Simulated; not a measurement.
Single-point calculation of GeSi$_{17}$N$_{24}$ (charge −1) (part 1 of 2)

- system: GeSi$_{17}$N$_{24}$ (defect cell, 42 atoms in the cell, total charge −1)
- method: DFT, HSE06, PAW, plane waves (unnamed code)

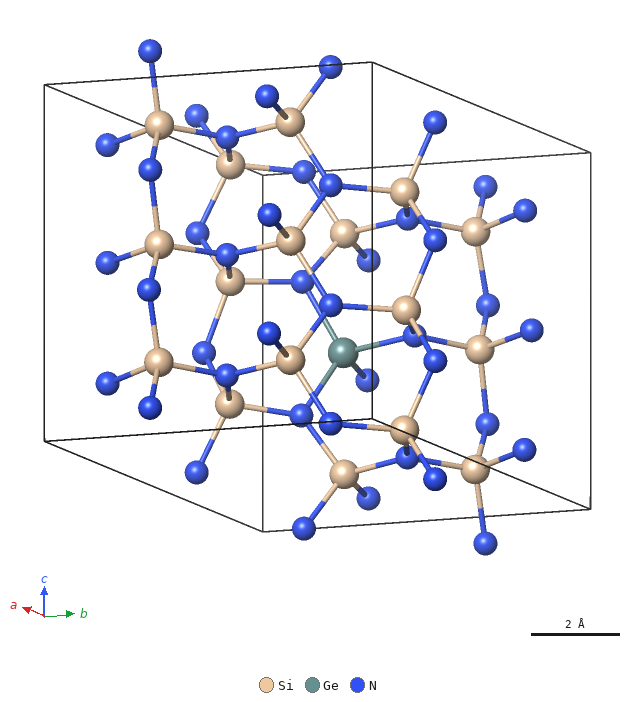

Fig. 1: The input geometry (ball-and-stick view of the cell of the calculation, seen at an oblique angle; bonded neighbours outside the cell are drawn too). Near neighbours in the crystal (not all of them lie inside the picture): Si has 4 N at 1.67 to 1.76 Å; Ge has 4 N at 1.89 to 1.92 Å; N has 3 Si at 1.71 to 1.76 Å; N has 1 Ge at 1.89 to 1.92 Å and 2 Si at 1.67 to 1.70 Å.

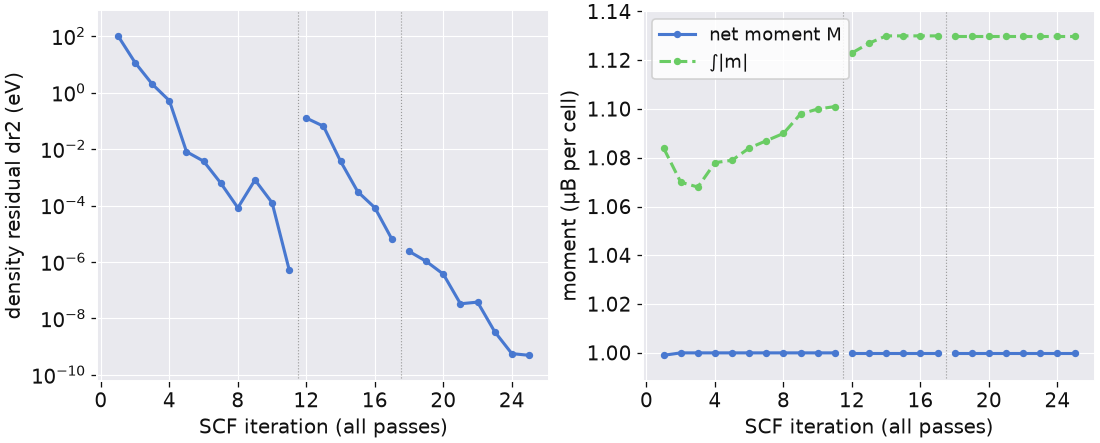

Fig. 2: Convergence of the self-consistent field: density residual dr2 and magnetic moment against the SCF iteration. The run starts with a semilocal functional; after that each stretch between dotted lines is one SCF of the hybrid functional between two exact rebuilds of the exchange operator by the outer loop. Early passes are stopped at a loose threshold. The passes take 11, 6 and 8 iterations. The net moment stays at 1.0 μB per cell.

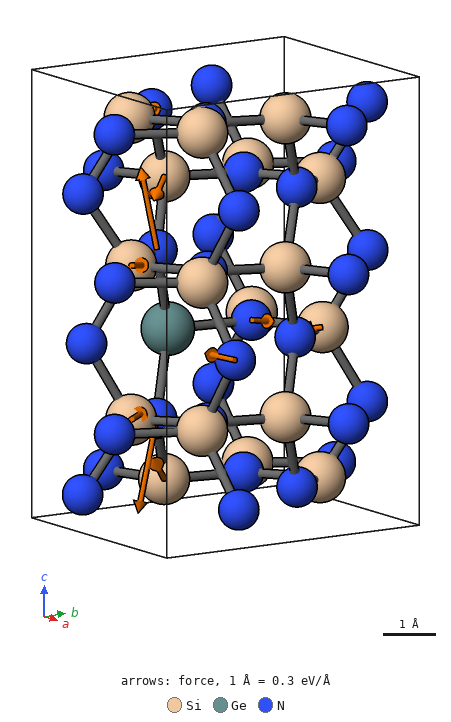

Fig. 3: Forces on the atoms as orange arrows (ball-and-stick view of the cell of the calculation, seen slightly off an axis); the smallest are left out. The largest act on N40 (0.57 eV/Å); N41 (0.50 eV/Å); N29 (0.31 eV/Å); Si4 (0.30 eV/Å), among others. Atoms are counted from 1 in the order of the input and aren't labelled in the picture. 

The input and output of the run follow.

**Input**
```yaml
crystal:
  lattice:
    - [7.624715, 0.000000, 0.000000]
    - [-3.812357, 6.603197, 0.000000]
    - [0.000000, 0.000000, 8.731299]
  atoms:
    - { symbol: Si, position: [0.172169, 0.762685, 0.083042] }
    - { symbol: Si, position: [0.174660, 0.778129, 0.417620] }
    - { symbol: Si, position: [0.172695, 0.764214, 0.749418] }
    - { symbol: Si, position: [0.229819, 0.401754, 0.077620] }
    - { symbol: Si, position: [0.229788, 0.402470, 0.752759] }
    - { symbol: Si, position: [0.590509, 0.825759, 0.083059] }
    - { symbol: Si, position: [0.594396, 0.833730, 0.417599] }
    - { symbol: Si, position: [0.590224, 0.825834, 0.750735] }
    - { symbol: Si, position: [0.825485, 0.233080, 0.251263] }
    - { symbol: Si, position: [0.825161, 0.233710, 0.581725] }
    - { symbol: Si, position: [0.824628, 0.234035, 0.916423] }
    - { symbol: Si, position: [0.765846, 0.595012, 0.249461] }
    - { symbol: Si, position: [0.764743, 0.595169, 0.583837] }
    - { symbol: Si, position: [0.766513, 0.594444, 0.916494] }
    - { symbol: Si, position: [0.412214, 0.173731, 0.243099] }
    - { symbol: Si, position: [0.410830, 0.174731, 0.587008] }
    - { symbol: Si, position: [0.404837, 0.171310, 0.915983] }
    - { symbol: Ge, position: [0.244750, 0.408441, 0.414102], spin: 0.2 }
    - { symbol: N, position: [0.330816, 0.661707, 0.082883] }
    - { symbol: N, position: [0.338556, 0.689037, 0.420847], spin: 0.2 }
    - { symbol: N, position: [0.330683, 0.662483, 0.752057] }
    - { symbol: N, position: [0.670527, 0.336997, 0.247062] }
    - { symbol: N, position: [0.669489, 0.337154, 0.585281] }
    - { symbol: N, position: [0.664580, 0.334405, 0.916181] }
    - { symbol: N, position: [0.336306, 0.022228, 0.079948] }
    - { symbol: N, position: [0.330595, 0.040821, 0.415296] }
    - { symbol: N, position: [0.335658, 0.024290, 0.750728] }
    - { symbol: N, position: [0.969058, 0.301959, 0.082723] }
    - { symbol: N, position: [0.960339, 0.292588, 0.416547], spin: 0.2 }
    - { symbol: N, position: [0.968847, 0.302260, 0.750033] }
    - { symbol: N, position: [0.702225, 0.675032, 0.082335] }
    - { symbol: N, position: [0.695212, 0.671127, 0.416410] }
    - { symbol: N, position: [0.700851, 0.674346, 0.751232] }
    - { symbol: N, position: [0.667918, 0.971417, 0.248050] }
    - { symbol: N, position: [0.669225, 0.972099, 0.586211] }
    - { symbol: N, position: [0.667608, 0.970743, 0.916886] }
    - { symbol: N, position: [0.028644, 0.704474, 0.250407] }
    - { symbol: N, position: [0.027079, 0.704887, 0.583389] }
    - { symbol: N, position: [0.027569, 0.697772, 0.916295] }
    - { symbol: N, position: [0.314185, 0.326974, 0.225940], spin: 0.2 }
    - { symbol: N, position: [0.311989, 0.329276, 0.601214], spin: 0.2 }
    - { symbol: N, position: [0.291682, 0.319881, 0.914965] }
  symmetry: { detect: false }
kpoints:
  mp_grid: { grid: [1, 1, 1], shift: [0.25, 0.25, 0.25] }
hamiltonian:
  xc: hse06
total_charge: -1
magnetization:
  spin_polarized: true
scf:
  occupations: { method: fermi_dirac, width: 0.01 }
output:
  forces: true
  eigenvalues: true
  populations: true
  charged_corrections: { epsilon: 8 }
  eigenstates: { kpoints: [[0.25, 0.25, 0.25]], e_range: [-6.0, 6.0], localisation: true }
```

Command:
```bash
dft run in.yaml --threads 8 --pin off --max-ram 17100MiB --runs-dir r --events-out ev --progress --plain
```

**Log**
```
Pseudopotentials: kind: paw
Functional definition: HSE06
  parameter a = 0.25
  parameter omega = 0.11/bohr
  exchange = pbe_x - a*pbe_x_sr(omega) + a*exact_x_sr(omega)
  correlation = pbe_c
Crystal: 42 atoms, lattice volume = 439.599 Å³
Basis set: ecut = 420 eV, 8663 PW (Γ), exchange–correlation on 108×108×120 points (8 copies of the dense FFT grid, shifted against one another)
Bands: 144, of which v1, the nominal top of the filled ones, is band 102 counted from 1 (101 counted from 0)
Symmetry: 1 space group operations
k-points: 1
Non-local potential: Si, projectors of the file, l = 0: 2, l = 1: 2, l = 2: 2
Non-local potential: Ge, projectors of the file, l = 0: 2, l = 1: 2, l = 2: 3, l = 3: 1
Non-local potential: N, projectors of the file, l = 0: 2, l = 1: 2, l = 2: 1
PAW form: soft (Blöchl's): semilocal exchange-correlation on the pseudo side does not see the compensation charge
PAW frozen core: Si, regenerated for the run's functional, and the local potential with it (the file was generated under x = pbe(κ = 0.804, μ = 0.2195149727645171), c = pbe(β = 0.06672455060314922))
PAW frozen core: Ge, regenerated for the run's functional, and the local potential with it (the file was generated under x = pbe(κ = 0.804, μ = 0.2195149727645171), c = pbe(β = 0.06672455060314922))
PAW frozen core: N, regenerated for the run's functional, and the local potential with it (the file was generated under x = pbe(κ = 0.804, μ = 0.2195149727645171), c = pbe(β = 0.06672455060314922))
PAW one-centre angular grid: Si, 110 points (default); XC on 64 Gauss nodes
PAW one-centre angular grid: Ge, 590 points (default); XC on 64 Gauss nodes
PAW one-centre angular grid: N, 110 points (default); XC on 64 Gauss nodes
Initial density: superposition of atomic densities (chi_scale 0.1, normalization cell, long waves kept (reshape's long-wave potential 0.19 eV rms))
Starting moments: Σ|m| = 1 μB on 5 of 42 sites
Initial wavefunctions: pseudopotential atomic-orbital guess
Functional: x = pbe(κ = 0.804, μ = 0.2195149727645171), c = pbe(β = 0.06672455060314922), warm-up for x = pbe(κ = 0.804, μ = 0.2195149727645171) + 0.25 (exact − pbe) at short range (hse, ω = 0.20786987370883472 Å⁻¹), c = pbe(β = 0.06672455060314922); HSE06 as pw.x's `hse` composes it (authors' and Libxc's form: `xc: wpbeh`)
iter 1 solved again at ethr=5.07e-2 eV; its pass at ethr=1.00e-1 eV (dr2=1.03e2 eV) is discarded
SCF iter   1: F=—  HF=-24380.218120 eV  |F-HF|=—  |Δ(HF+E_count)|=         —  Δρ=7.57e-2 (↑7.41e-2 ↓7.57e-2)  dr2=1.03e2  dr2_m=2.18e-1  M=0.999 μB ∫|m|=1.084 μB  β_m=0.30  ethr=5.07e-2  ⟨swp⟩=2.0  Hψ=1582  notcnv=0
preconditioner: auto → none  [insulator: Δε(μ)=0.159 eV  Ē_g=15.337 eV  σ=0.010 eV  W_gap=1.00  n_scr=108 (ndim 8)  ℏωp=24.6 eV  f_vac=0.012  D(μ)=0.07/eV (n_scr^D=0)]
SCF iter   2: F=—  HF=-24350.281688 eV  |F-HF|=—  |Δ(HF+E_count)|=    2.99e1  Δρ=2.96e-2 (↑2.79e-2 ↓2.96e-2)  dr2=1.16e1  dr2_m=8.46e-2  M=1.000 μB ∫|m|=1.070 μB  β_m=0.30  ethr=5.05e-2  ⟨swp⟩=3.0  Hψ=585  notcnv=0
SCF iter   3: F=—  HF=-24349.275627 eV  |F-HF|=—  |Δ(HF+E_count)|=    1.01e0  Δρ=1.74e-2 (↑1.71e-2 ↓1.74e-2)  dr2=2.01e0  dr2_m=4.25e-2  M=1.000 μB ∫|m|=1.068 μB  β_m=0.30  ethr=5.73e-3  ⟨swp⟩=6.5  Hψ=892  notcnv=0
SCF iter   4: F=—  HF=-24349.305268 eV  |F-HF|=—  |Δ(HF+E_count)|=   2.96e-2  Δρ=6.36e-3 (↑5.60e-3 ↓6.36e-3)  dr2=5.20e-1  dr2_m=2.46e-2  M=1.000 μB ∫|m|=1.078 μB  β_m=0.30  ethr=9.89e-4  ⟨swp⟩=3.5  Hψ=767  notcnv=0
iter 5 solved again at ethr=4.71e-6 eV; its pass at ethr=2.56e-4 eV (dr2=9.57e-3 eV) is discarded
SCF iter   5: F=—  HF=-24349.223037 eV  |F-HF|=—  |Δ(HF+E_count)|=   8.22e-2  Δρ=2.04e-3 (↑2.04e-3 ↓1.75e-3)  dr2=8.11e-3  dr2_m=1.24e-2  M=1.000 μB ∫|m|=1.079 μB  β_m=0.30  ethr=4.71e-6  ⟨swp⟩=9.0  Hψ=1630  notcnv=0  defer=2
eigensolver tolerance schedule: the retry pair's looser diagonalisation over-reported the residual by 0.18 of it (diagonalisation noise at 0.18 of the residual, at the tolerance the schedule requests for it); recorded, not acted on — ethr = c·dr2/N_el stays at c = 1.0e-1
SCF iter   6: F=—  HF=-24349.226318 eV  |F-HF|=—  |Δ(HF+E_count)|=   3.28e-3  Δρ=1.40e-3 (↑1.40e-3 ↓1.38e-3)  dr2=3.74e-3  dr2_m=6.79e-3  M=1.000 μB ∫|m|=1.084 μB  β_m=0.30  ethr=4.00e-6  ⟨swp⟩=7.5  Hψ=722  notcnv=0  defer=1
SCF iter   7: F=—  HF=-24349.228945 eV  |F-HF|=—  |Δ(HF+E_count)|=   2.63e-3  Δρ=1.00e-3 (↑1.00e-3 ↓9.59e-4)  dr2=6.29e-4  dr2_m=3.68e-3  M=1.000 μB ∫|m|=1.087 μB  β_m=0.30  ethr=1.84e-6  ⟨swp⟩=5.0  Hψ=834  notcnv=0
Mixer restart at iter 7: flushing history
spin-set hold released at iteration 7 (site moments contracting): the magnetisation degrees of freedom join the quasi-Newton model from the next iteration; the mixer history was flushed
SCF iter   8: F=—  HF=-24349.230220 eV  |F-HF|=—  |Δ(HF+E_count)|=   1.27e-3  Δρ=7.25e-4 (↑7.25e-4 ↓7.07e-4)  dr2=8.36e-5  dr2_m=2.02e-3  M=1.000 μB ∫|m|=1.090 μB  β_m=0.63  ethr=3.10e-7  ⟨swp⟩=3.5  Hψ=593  notcnv=0
SCF iter   9: F=—  HF=-24349.232330 eV  |F-HF|=—  |Δ(HF+E_count)|=   2.11e-3  Δρ=2.68e-4 (↑2.68e-4 ↓1.44e-4)  dr2=8.10e-4  dr2_m=8.38e-5  M=1.000 μB ∫|m|=1.098 μB  β_m=0.53  ethr=4.12e-8  ⟨swp⟩=5.5  Hψ=1014  notcnv=0
SCF iter  10: F=—  HF=-24349.232249 eV  |F-HF|=—  |Δ(HF+E_count)|=   8.01e-5  Δρ=8.56e-5 (↑7.59e-5 ↓8.56e-5)  dr2=1.26e-4  dr2_m=1.45e-5  M=1.000 μB ∫|m|=1.100 μB  β_m=0.45  ethr=4.12e-8  ⟨swp⟩=4.5  Hψ=830  notcnv=0
SCF iter  11: F=-24349.232240 eV  HF=-24349.232234 eV  |F-HF|=5.27e-6  |Δ(HF+E_count)|=   1.50e-5  Δρ=4.33e-5 (↑3.98e-5 ↓4.33e-5)  dr2=5.23e-7  dr2_m=6.79e-6  M=1.000 μB ∫|m|=1.101 μB  ethr=4.12e-8  ⟨swp⟩=3.5  Hψ=584  notcnv=0
SCF 1 stopped early in 11 iterations: F = -24349.232240 eV  dr2 = 5.23e-7
  greatest PAW one-centre occupation: 0.999 electrons in one spin orbital (limit 2), on the Ge atom at site 17 (counted from 0), in its partial waves of l = 2
Initial density: handed on by an earlier stage of this run
Starting moments: Σ|m| = 1 μB on 5 of 42 sites; this step starts from the density that it was given
Initial wavefunctions: those handed on with the density
Functional: x = pbe(κ = 0.804, μ = 0.2195149727645171) + 0.25 (exact − pbe) at short range (hse, ω = 0.20786987370883472 Å⁻¹), c = pbe(β = 0.06672455060314922); HSE06 as pw.x's `hse` composes it (authors' and Libxc's form: `xc: wpbeh`)
Exchange kernel: α = 0.2500, screened, ω = 0.2079 Å⁻¹, Wigner–Seitz truncation, v(0) = 745.9571 eV·Å³, q-mesh 1×1×1, nearest image of the exchange supercell L = 7.62 Å, pair-density grid 36×36×45, without the augmentation charges, whose exchange is taken in its separable form (sized by the pseudopotential files, 45×45×60 at the most)
Frozen-core exchange: fock
SCF iter   1: F=—  HF=-24359.484187 eV  |F-HF|=—  |Δ(HF+E_count)|=         —  Δρ=3.65e-3 (↑3.60e-3 ↓3.65e-3)  dr2=1.26e-1  dr2_m=9.14e-4  M=1.000 μB ∫|m|=1.123 μB  β_m=0.30  ethr=2.58e-9  ⟨swp⟩=16.0  Hψ=2434  notcnv=0
preconditioner: auto → none  [insulator: Δε(μ)=1.109 eV  Ē_g=16.380 eV  σ=0.010 eV  W_gap=1.00  n_scr=108 (ndim 8)  ℏωp=24.6 eV  f_vac=0.037  D(μ)=0.00/eV (n_scr^D=0)]
SCF iter   2: F=—  HF=-24359.522202 eV  |F-HF|=—  |Δ(HF+E_count)|=   3.80e-2  Δρ=2.74e-3 (↑2.71e-3 ↓2.74e-3)  dr2=6.48e-2  dr2_m=8.62e-4  M=1.000 μB ∫|m|=1.127 μB  β_m=0.54  ethr=2.58e-9  ⟨swp⟩=7.0  Hψ=1448  notcnv=0
SCF iter   3: F=—  HF=-24359.495424 eV  |F-HF|=—  |Δ(HF+E_count)|=   2.68e-2  Δρ=5.83e-4 (↑5.54e-4 ↓5.83e-4)  dr2=3.71e-3  dr2_m=8.60e-5  M=1.000 μB ∫|m|=1.130 μB  β_m=0.57  ethr=2.58e-9  ⟨swp⟩=8.0  Hψ=1433  notcnv=0
SCF iter   4: F=—  HF=-24359.494308 eV  |F-HF|=—  |Δ(HF+E_count)|=   1.12e-3  Δρ=1.60e-4 (↑1.60e-4 ↓1.51e-4)  dr2=3.11e-4  dr2_m=1.89e-5  M=1.000 μB ∫|m|=1.130 μB  β_m=0.57  ethr=2.58e-9  ⟨swp⟩=6.5  Hψ=1314  notcnv=0  defer=1
SCF iter   5: F=—  HF=-24359.494267 eV  |F-HF|=—  |Δ(HF+E_count)|=   4.11e-5  Δρ=6.65e-5 (↑6.26e-5 ↓6.65e-5)  dr2=8.41e-5  dr2_m=3.49e-6  M=1.000 μB ∫|m|=1.130 μB  β_m=0.53  ethr=2.58e-9  ⟨swp⟩=5.0  Hψ=978  notcnv=0
SCF iter   6: F=-24359.494238 eV  HF=-24359.494240 eV  |F-HF|=2.74e-6  |Δ(HF+E_count)|=   2.70e-5  Δρ=2.64e-5 (↑2.64e-5 ↓2.61e-5)  dr2=6.39e-6  dr2_m=1.35e-6  M=1.000 μB ∫|m|=1.130 μB  ethr=2.58e-9  ⟨swp⟩=5.0  Hψ=804  notcnv=0
SCF 2 stopped early in 6 iterations: F = -24359.494238 eV  dr2 = 6.39e-6
  Residual-converged pass: ⟨swp⟩=3.0  Hψ=602  notcnv=0  max |occ|·‖R‖ = 5.7e-6 eV (tolerance 6.7e-6 eV)  dr2=6.38e-6  dr2_m=1.35e-6  dr2_onsite=5.05e-7  max |Δocc| = 0.0e0
hybrid outer 1: dexx = +7.878e-2 eV, tail = 8.89e-5 eV
```

Timing: a run of the HSE06 single point behind this (42 atoms in its input) took 7.2 s of wall time on one NVIDIA GB200 GPU, with 8 threads of Arm Neoverse V2. The host was shared, so the time is rough. The unnamed code was a development build.
